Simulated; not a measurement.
## Atomic calculation for Mc⁶⁺

Mc⁶⁺ (Z = 115, 109 electrons) in the configuration [Rn] 5f14 6d8 7p1 (6d3/2: 4, 6d5/2: 4, 7p1/2: 1). Computed at this level: Dirac Kohn-Sham, BLYP, spin-unpolarised, spherical densities, finite nucleus (the in-house radial solver).

### The input
```
Z 115
configuration [Rn] 5f14 6d4 6d4 7p1 7p0
relativity Dirac
functional b88,lyp
spin unpolarised
j_filling energy
nucleus finite rms 6.1036 fm
c 137.035999084
```

Energies in input and log are in hartree, lengths in bohr (the nuclear radius in fm).

### Output
```
1s1/2   1   2.0000       -7569.67588431
2s1/2   1   2.0000       -1561.00248588
2p1/2   1   2.0000       -1526.44587294
2p3/2   1   4.0000       -1061.52827873
3s1/2   1   2.0000        -422.99302705
3p1/2   1   2.0000        -404.96366145
3p3/2   1   4.0000        -292.02961422
3d3/2   1   4.0000        -262.70705507
3d5/2   1   6.0000        -244.11317880
4s1/2   1   2.0000        -124.49108192
4p1/2   1   2.0000        -115.40186216
4p3/2   1   4.0000         -82.93968302
4d3/2   1   4.0000         -68.58882159
4d5/2   1   6.0000         -63.51066183
4f5/2   1   6.0000         -44.71632796
4f7/2   1   8.0000         -43.20893445
5s1/2   1   2.0000         -35.25283201
5p1/2   1   2.0000         -31.09130623
5p3/2   1   4.0000         -21.60582478
5d3/2   1   4.0000         -15.48959849
5d5/2   1   6.0000         -14.17300072
5f5/2   1   6.0000          -6.89011053
5f7/2   1   8.0000          -6.59694268
6s1/2   1   2.0000          -9.07257242
6p1/2   1   2.0000          -7.49766931
6p3/2   1   4.0000          -5.33813829
6d3/2   1   4.0000          -3.42147524
6d5/2   1   4.0000          -3.20819168
7p1/2   1   1.0000          -2.48308577
7p3/2   1   0.0000          -2.03885397
Etot -50972.49212812507
Ekin 75154.10059000479
Encl -143059.01313568745
Eh 17674.83174377276
Exc -742.4113262151718
err 2.8390105530860122e-09
it 15
```

### Orbitals

```csv
orbital,occupation,energy (eV),⟨r⟩ (bohr),outer maximum (bohr)
1s,2,−205981.4,0.009320,0.00489
2s,2,−42477.0,0.03817,0.0328
2p1/2,2,−41536.7,0.02927,0.0209
2p3/2,4,−28885.7,0.04324,0.0335
3s,2,−11510.2,0.1017,0.0950
3p1/2,2,−11019.6,0.09356,0.0860
3p3/2,4,−7946.5,0.1185,0.110
3d3/2,4,−7148.6,0.1008,0.0831
3d5/2,6,−6642.7,0.1074,0.0890
4s,2,−3387.6,0.2183,0.211
4p1/2,2,−3140.2,0.2133,0.205
4p3/2,4,−2256.9,0.2583,0.249
4d3/2,4,−1866.4,0.2494,0.235
4d5/2,6,−1728.2,0.2611,0.246
4f5/2,6,−1216.8,0.2401,0.200
4f7/2,8,−1175.8,0.2455,0.205
5s,2,−959.278,0.4300,0.419
5p1/2,2,−846.038,0.4351,0.421
5p3/2,4,−587.924,0.5221,0.503
5d3/2,4,−421.493,0.5485,0.517
5d5/2,6,−385.667,0.5736,0.540
6s,2,−246.877,0.8620,0.819
6p1/2,2,−204.022,0.9095,0.854
5f5/2,6,−187.489,0.6484,0.572
5f7/2,8,−179.512,0.6634,0.584
6p3/2,4,−145.258,1.116,1.04
6d3/2,4,−93.103,1.327,1.19
6d5/2,4,−87.299,1.396,1.25
7p1/2,1,−67.568,1.985,1.85
7p3/2,0,−55.480,2.371,2.25
```

### Slater integrals of the outer shells (hartree)

```csv
integral,value
"F0(7p1/2,7p1/2)",0.4526
"F2(7p1/2,7p1/2)",0.2525
"F0(7p1/2,6d5/2)",0.5132
"F2(7p1/2,6d5/2)",0.2393
"G1(7p1/2,6d5/2)",0.1693
"G3(7p1/2,6d5/2)",0.1253
"F0(7p1/2,6d3/2)",0.5194
"F2(7p1/2,6d3/2)",0.2320
```

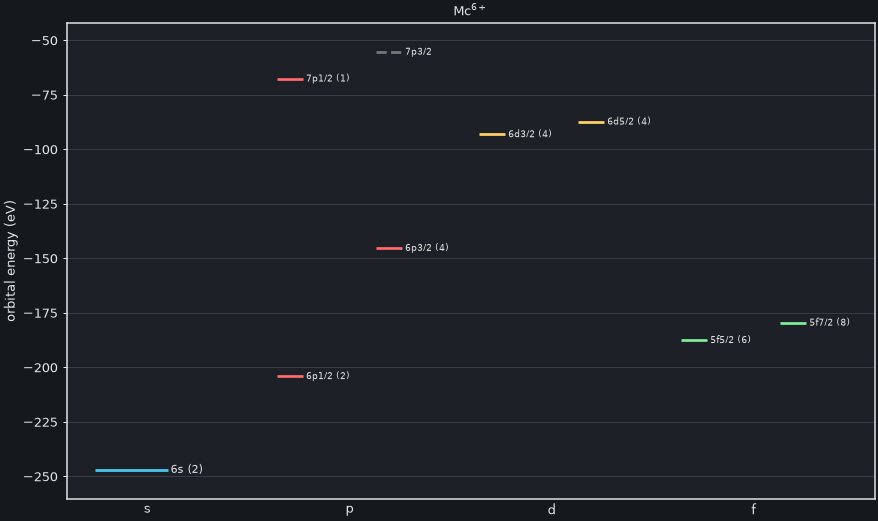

*The outer levels are drawn by angular momentum (occupations in brackets, the lower j at the left of each column, empty levels dashed).*

The highest occupied level is 7p1/2 at −67.6 eV. The highest 7 occupied levels, from the top down, are 7p1/2 (−67.6 eV), 6d5/2 (−87.3 eV), 6d3/2 (−93.1 eV), 6p3/2 (−145.3 eV), 5f7/2 (−179.5 eV), 5f5/2 (−187.5 eV), 6p1/2 (−204.0 eV). The lowest empty level drawn is 7p3/2 at −55.5 eV. Spin-orbit splittings: 7p 12.1 eV, 6d 5.80 eV, 5f 7.98 eV, 6p 58.8 eV.

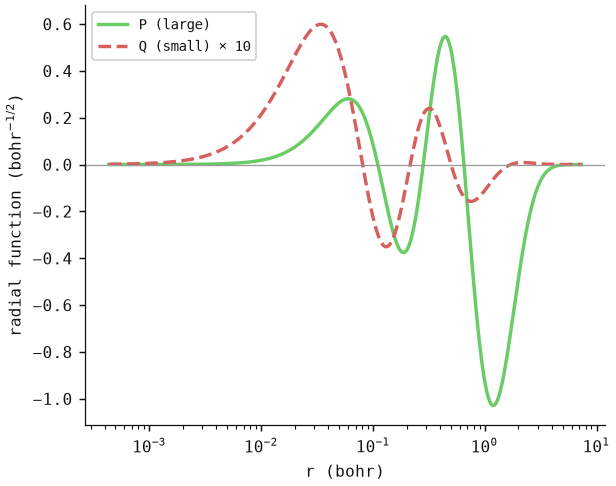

*The large and small radial components of one occupied spinor.*

It is 6d3/2. The spinor has κ = 2: the large component has l = 2 and 3 radial nodes (r = 0.111, 0.282 and 0.652 bohr), the small one has l = 1. The small component carries 0.039 % of the norm; ⟨r⟩ = 1.33 bohr and the eigenvalue is −93.1 eV. The nodes of P give n − l − 1 and its extent picks the shell; Q has as many nodes as P for κ < 0 and one more for κ > 0.

### Results in brief

```tsv
quantity	value
outcome	converged
total energy	−50972.4921 hartree
kinetic energy	75154.1006 hartree
electron–nucleus energy	−143059.0131 hartree
Hartree energy	17674.8317 hartree
exchange–correlation energy	−742.411326 hartree
radius at density 0.001 e/bohr³	3.22 bohr
SCF iterations	15
hardware	1 CPU thread, shared host
```

Timing: the run behind this took 0.16 s on one thread (processor not recorded).
